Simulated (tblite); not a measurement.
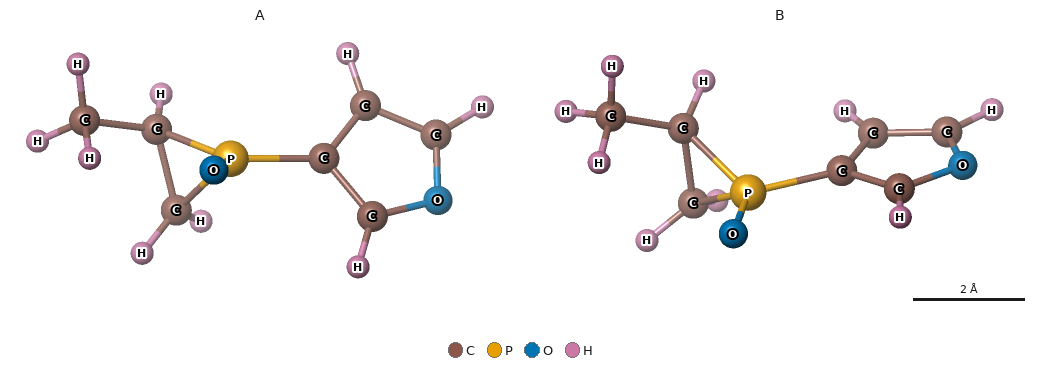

Two geometries of C7H9O2P, drawn at one scale. One is the start of a relaxation, the other its converged end. Style: ball-and-stick. Shown at a tilt.

Theory: GFN2-xTB geometry optimisation, gas phase in tblite. 

### Which of the two is the end point?

Structure B is the relaxed one. After 138 geometry steps the energy has fallen by 70.9 kJ/mol. The largest move after the best rigid fit is that of an H atom, 1.44 Å. By element the largest moves are H 1.44 Å, O 1.19 Å, C 0.77 Å, P 0.62 Å. Some distances before and after: O–P 1.521 → 1.468 Å, C–P 1.766 → 1.818 Å, C–H 1.132 → 1.089 Å, C–C 1.380 → 1.421 Å. Bond angles that change, for instance: C–P–C 126.4° → 113.0°, O–C–H 125.6° → 117.2°, C–C–H 123.6° → 131.8°. Groups turn about C–P by about 65°. The run took 2.2 s on 1 thread of Arm Neoverse N1, with other jobs on the host.
